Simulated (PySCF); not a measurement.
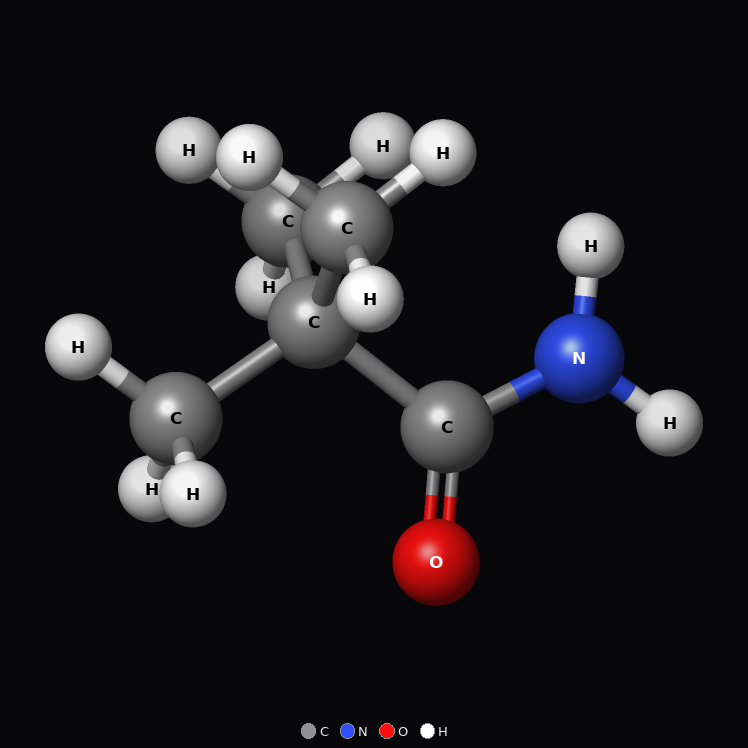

Rendered structure (ball-and-stick style). Double and triple bonds are drawn as two and three sticks.

The computed structure is the end point of a PBE0-D3(BJ)/def2-SVP optimisation. No frequency run is at hand to confirm it as a minimum.

What does the picture show?

Formula C₅H₁₁NO. SMILES: `CC(C)(C)C(N)=O`. It has no ring. Among its groups: amide. Coordination: 4 C tetrahedral; 1 C trigonal planar; 1 N trigonal planar.

The PBE0-D3(BJ)/def2-SVP geometry optimisation behind this (18 atoms in its input) took 48 s on one thread (processor not recorded).
